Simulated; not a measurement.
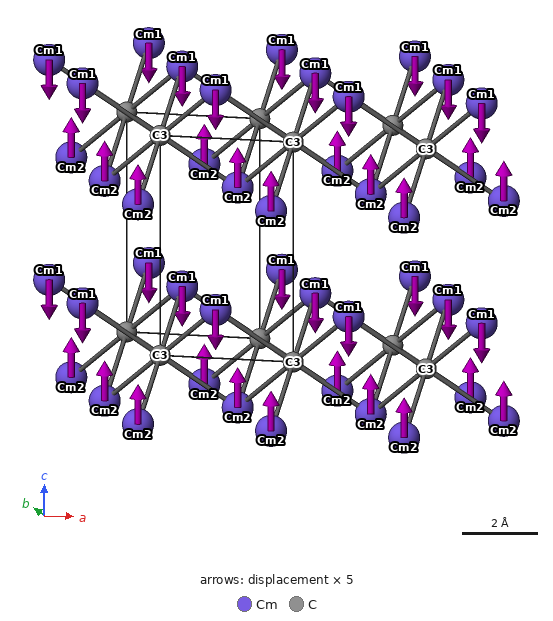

This is a relaxation of solid Cm2C (built on the antiCdI2 type) (coarse preliminary run). The starting structure is drawn; purple arrows show the displacements (the part carried along by the change of the cell is left out), 5 times their true length.

The picture is a ball-and-stick view of the cell of the calculation, repeated 2 × 1 × 1 with one cell outlined, seen slightly off an axis.

All numbers below come from DFT PBE, scalar-relativistic, plane waves, PAW. (plane-wave cutoff 420 eV; k-point mesh 6 × 6 × 4; occupations gaussian; smearing width 0.05 eV; collinear spin; cell relaxed at fixed volume; force threshold 0.04 eV/Å; at most 40 steps)

**Which element moves most?**

Curium: up to 0.22 Å, against 0.00 Å for carbon.

**Describe the change and its energy.**

The energy falls by 0.450 eV per cell of the calculation in 3 accepted moves (4 points after the start). Largest force component: 2 eV/Å at the start, 0.019 eV/Å at the end. Pressure: −5.99 GPa at the start and −0.45 GPa at the end. At 1 point the geometry stayed and the basis and grid were re-selected for the new cell (energy shift of 1.5 meV per cell of the calculation at most each time). The largest moves relative to the cell, 0.22 Å, are those of Cm1 and Cm2. Cm1 goes along −c. C stays in place. The drawn cell changes at constant volume: a = b 3.724 → 3.618 Å (−2.8 %), c 6.007 → 6.361 Å (+5.9 %). Among the contacts that change: Cm1–C3 2.629 → 2.505 Å. Bond angles that change, for instance: Cm1–C3–Cm2 89.8° → 87.5°, Cm1–C3–Cm1 90.2° → 92.5°, C3–Cm1–C3 90.2° → 92.5°. The space group stays P-3m1 (No. 164). The run may lie on a higher electronic state than the lowest, so the end point isn't shown to be the ground-state structure.

Time and hardware: the PBE fixed-volume relaxation behind this (3 atoms in its input) took 19 s (wall time) on 2 threads (processor not recorded). The program was a development build.
